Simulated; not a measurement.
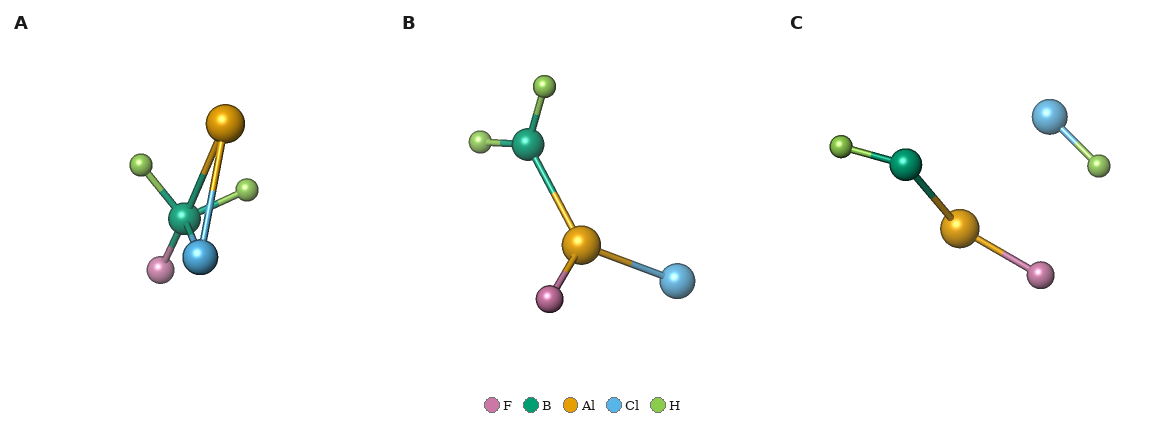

3 stationary structures of one formula. Geometries: PBE0-D4/def2-TZVP. Electronic energies: r2SCAN-D4/def2-TZVPP, without zero-point energy. No frequency run is at hand to confirm each as a minimum.

Which structure is the most stable?

B is lowest (Cs); A lies 69.6 kJ/mol above it (Cs), C lies 430.3 kJ/mol above it (C1).

Timing: 3 timed runs behind this (r2SCAN-D4/def2-TZVPP; inputs of 6 atoms) took 1.1 to 1.6 s of wall time each, on 2 threads of AMD EPYC 9R45 or Intel Xeon 6975P-C. The hosts were shared with other jobs. The program was a development build.
